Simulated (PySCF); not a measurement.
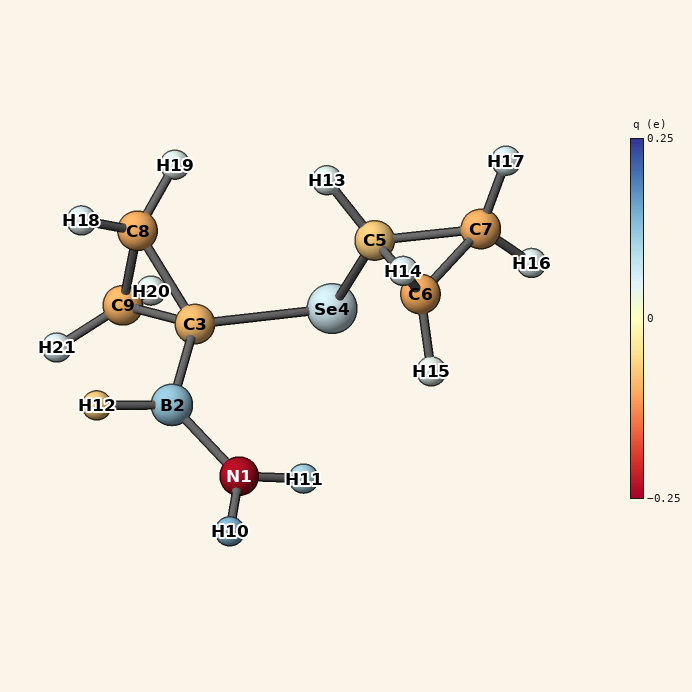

Atoms are coloured by their Hirshfeld charges. Computed geometry: GFN2-xTB optimisation. No frequency run is at hand to confirm it as a minimum. Level of theory: PBE0/pcSseg-1, gas phase (PySCF 2.14.0).

> Which atom carries the highest charge (most positive or least negative)?

H10 (0.13 e).

> And the lowest?

N1 (−0.23 e).

List the Hirshfeld charges.

```
atom  value (e)
  N1      −0.23
  B2       0.11
  C3      −0.08
 Se4       0.06
  C5      −0.07
  C6      −0.10
  C7      −0.09
  C8      −0.09
  C9      −0.09
 H10       0.13
 H11       0.10
 H12      −0.07
 H13       0.04
 H14       0.05
 H15       0.04
 H16       0.04
 H17       0.05
 H18       0.05
 H19       0.04
 H20       0.04
 H21       0.05
```

The geometry is semi-empirical. Around B, Se such bond lengths and angles can be off by a tenth of an ångström or more and by several degrees, and values that hang on the shape move with them.

The PBE0/pcSseg-1 NMR shielding run behind this (21 atoms in its input) took 1.7 min on one thread of Arm Neoverse N1, with a peak memory of 1.1 GiB. The host was shared, so the time is rough.
